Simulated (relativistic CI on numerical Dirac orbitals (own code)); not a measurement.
## Relativistic CI calculation for Ta³⁺

- system: Ta³⁺.
- method: Dirac-Coulomb-Breit CI, KLI orbitals optimised for each configuration, model QED (radiative potential, 1s self-energy scaled to tabulated hydrogen-like ionisation energies), valence Slater integrals scaled by 0.7, multiplet model of core-to-valence dipole absorption in a parametric crystal field (relativistic CI on numerical Dirac orbitals, in-house)

Input:
```
atom Ta  Z=73  charge=3  electrons=70
nucleus A=181  rms_radius_fm=5.3507
hamiltonian dirac-coulomb  breit=on  qed=on  c_scale=1
orbitals kli  potential=per-configuration
slater_scale 0.7
correlation none
mixing on
configurations
  [Xe] 4f14 5d2
  [Xe] 4f13 5d3
end
absorption N6,7 T=300 lorentz=0.45 gauss=0.3
crystal_field Oh 10Dq=68700
```

The program writes its results to a structured record and prints no log; tables and figures of this report are taken from that record.

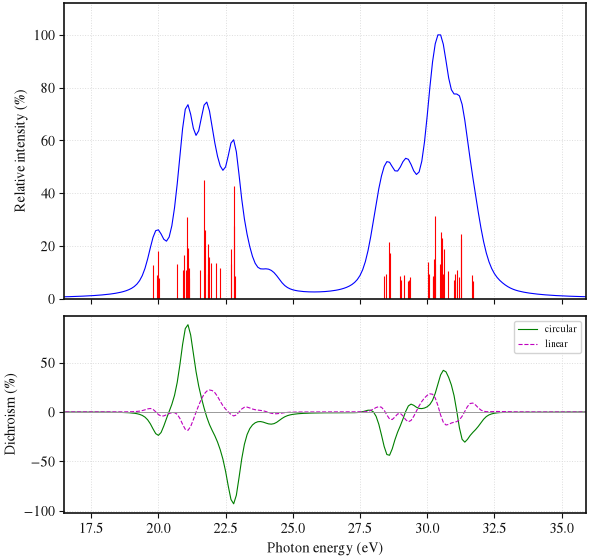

Fig. 1: N₆,₇ X-ray absorption of Ta³⁺ (tantalum, Z = 73), [Xe] 4f¹⁴ 5d², in a field of Oh symmetry with 10Dq = 68,700 cm⁻¹. Sticks are the strongest transitions, on a scale of their own. Multiplet model: relativistic Dirac–Coulomb–Breit theory, one configuration a step, Slater integrals scaled by 0.7, 300 K, Voigt broadening (Lorentzian 0.45 eV, Gaussian 0.3 eV full widths), computed with a radial Dirac CI code. Dichroism is for the ground state at zero temperature, magnetised by an exchange field of 10 meV on Sz (linear: z less the mean of x and y). The main maxima lie at 20.0 eV (26), 21.1 eV (74), 21.8 eV (75), 22.8 eV (60), 28.5 eV (52), 29.2 eV (53) and 30.4 eV (100), heights in % of the largest; the centroid is at 26.6 eV. The ground state has S = 0.98. The circular dichroism (Δm = −1 less Δm = +1) is largest at 22.8 eV, −93 % of the isotropic maximum. The magnetised ground state has ⟨Lz⟩ = 1.16 and ⟨Sz⟩ = −0.91.

Results in brief:

- outcome: converged
- hardware: 1 CPU thread, shared host
- CPU time: 2.7 s

Remarks:

Limits: free-ion energies, so absolute edge positions are off by a few eV from solids.
